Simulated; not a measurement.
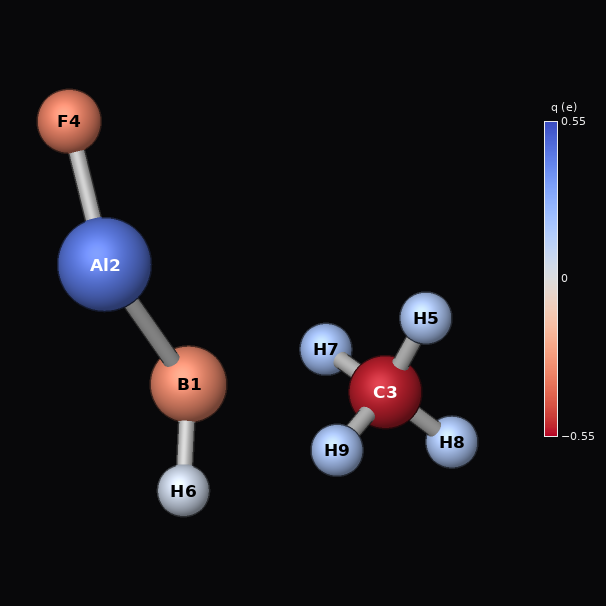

Atoms are coloured by their Mulliken charges. The computed structure is the end point of a PBE0-D4/def2-TZVP optimisation. No frequency run is at hand to confirm it as a minimum. Level of theory: RKS PBE0-D4/def2-TZVP.

List the Mulliken charges.

```csv
atom,value (e)
B1,−0.31
Al2,0.43
C3,−0.52
F4,−0.33
H5,0.16
H6,0.06
H7,0.19
H8,0.16
H9,0.17
```

Mulliken values depend strongly on the basis set and can even reverse the polarity of a bond.

Run time: the PBE0-D4/def2-TZVP run behind this (9 atoms in its input) took 46 s on 2 threads of Arm Neoverse V2. The host was shared with other jobs. The program was a development build.
